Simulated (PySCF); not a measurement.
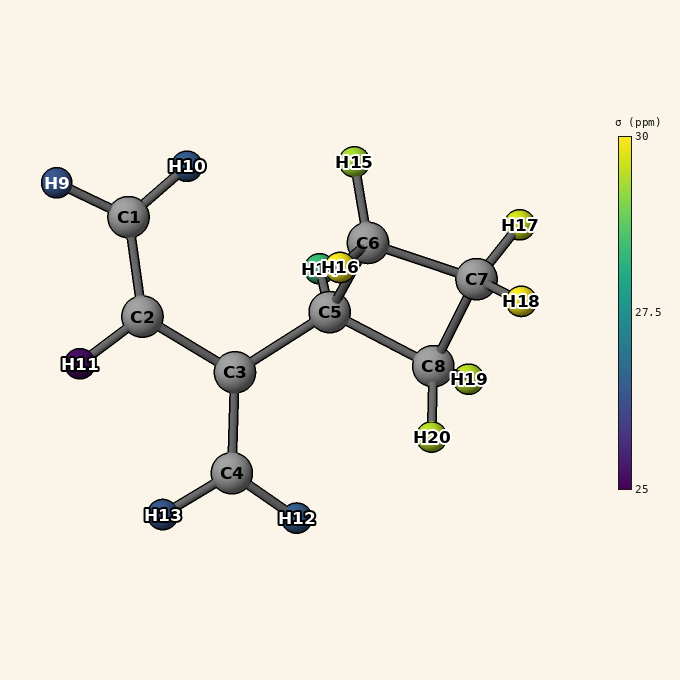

Atoms are coloured by their isotropic NMR shieldings (H only, the others grey). Geometry: an end point of a reaction path computed with GFN2-xTB. Properties computed with GIAO PBE0/pcSseg-1 NMR shielding, non-relativistic, gas phase (PySCF 2.14.0).

> Which H atom is the most shielded (lowest chemical shift)?

H18 (29.94 ppm).

> Which H atom is the least shielded (highest chemical shift)?

H11 (25.18 ppm).

> How wide is the range of H shifts?

4.76 ppm.

List the isotropic NMR shieldings of the H atoms.

```json
{"atom": "H9", "σ (ppm)": "26.33"}
{"atom": "H10", "σ (ppm)": "26.45"}
{"atom": "H11", "σ (ppm)": "25.18"}
{"atom": "H12", "σ (ppm)": "26.50"}
{"atom": "H13", "σ (ppm)": "26.35"}
{"atom": "H14", "σ (ppm)": "28.38"}
{"atom": "H15", "σ (ppm)": "29.34"}
{"atom": "H16", "σ (ppm)": "29.91"}
{"atom": "H17", "σ (ppm)": "29.67"}
{"atom": "H18", "σ (ppm)": "29.94"}
{"atom": "H19", "σ (ppm)": "29.47"}
{"atom": "H20", "σ (ppm)": "29.46"}
```

Run time: the PBE0/pcSseg-1 NMR shielding run behind this (20 atoms in its input) took 90 s of wall time on one thread (processor not recorded).
